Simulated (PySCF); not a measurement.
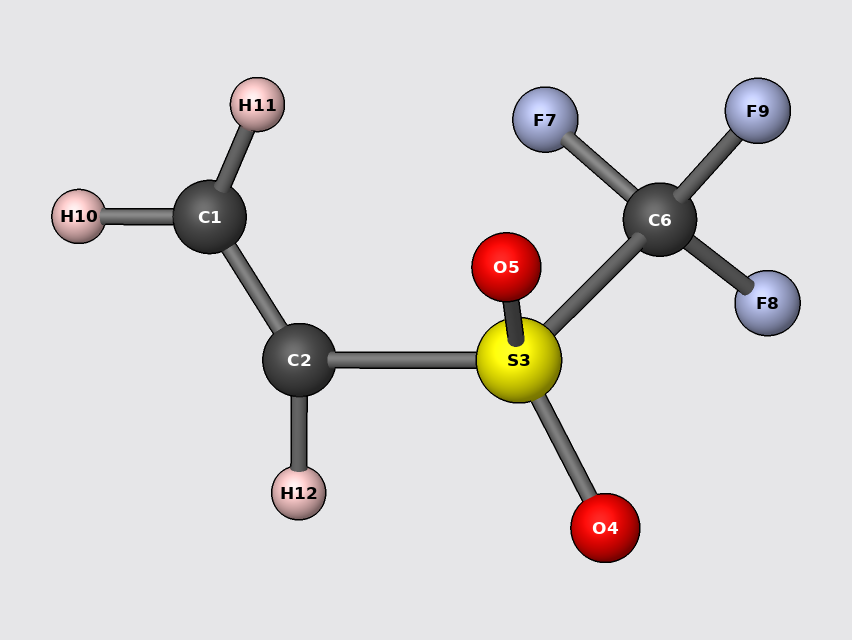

The questions are on isotropic NMR shieldings of the C atoms. Geometry: a frame of a GFN2-xTB molecular-dynamics simulation, not a minimum. Properties computed with GIAO PBE0/pcSseg-1 NMR shielding, non-relativistic, gas phase (PySCF 2.14.0).

List the isotropic NMR shieldings of the C atoms.

```csv
atom,σ (ppm)
C1,57.9
C2,33.1
C6,59.3
```

The PBE0/pcSseg-1 NMR shielding run behind this (12 atoms in its input) took 64 s on one thread (processor not recorded).
